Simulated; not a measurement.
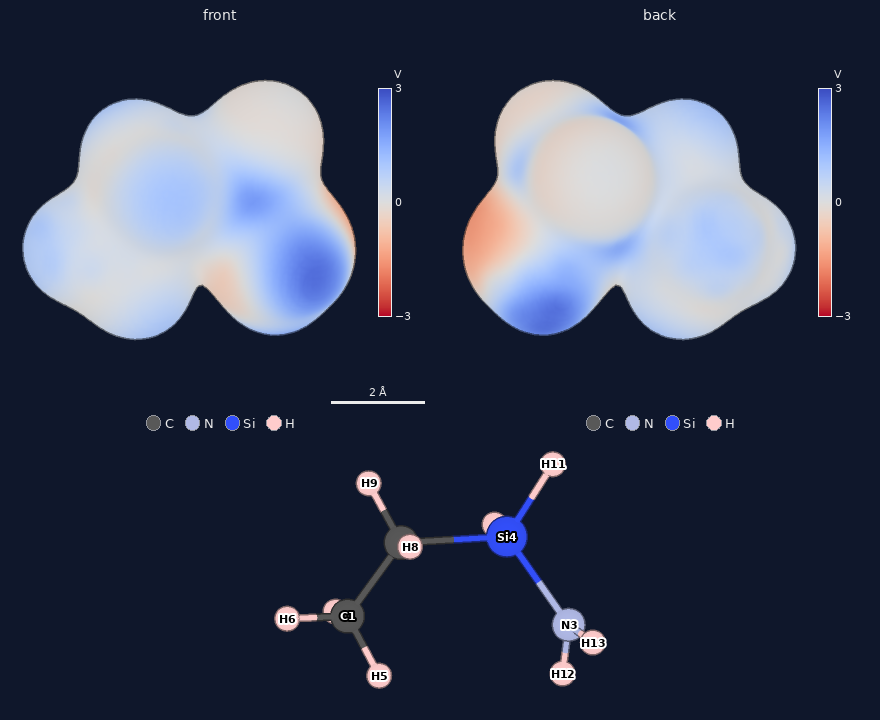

Figure. C$_{2}$H$_{9}$NSi (SMILES CC[SiH2]N). The electrostatic potential painted on the density surface at 0.004 e/bohr³, seen from the front and from behind; red is negative and blue positive. The bare structure is drawn below in the same view.

Geometry: B3LYP-D3(BJ)/6-311G**.

All numbers below come from isolated molecule in a Gaussian basis; Kohn-Sham density functional theory, functional PBE0.

```xyz
13

C    -1.5638    1.3983    0.7716
C    -1.2073    0.7150   -0.5577
N     0.1125   -1.7287    0.7327
Si   -1.0461   -1.1614   -0.4217
H    -0.8091    1.1887    1.5353
H    -1.6340    2.4845    0.6667
H    -2.5248    1.0419    1.1550
H    -0.2661    1.1204   -0.9485
H    -1.9675    0.9362   -1.3173
H    -2.3574   -1.7181    0.0086
H    -0.6782   -1.6980   -1.7605
H    -0.1273   -1.8268    1.7068
H     1.1043   -1.5968    0.6068
```

> Which sites attract a positive test charge, and which a negative one?

A positive charge is drawn to the negative regions and a negative charge to the positive ones. The most negative region (about −1.4 V) lies over N3, the most positive (about +2.4 V) over H12 and H13. N3 is a likely acceptor of a hydrogen bond.

Cost: the run behind this (13 atoms in its input) took 7.8 s (wall time) on 2 threads of Arm Neoverse V2. Launch command: `dft run input.yaml --threads 2 --pin off --max-ram 4350MiB --events-out events.jsonl --progress --plain --runs-dir runs`. The host was shared, and the program was a development build.
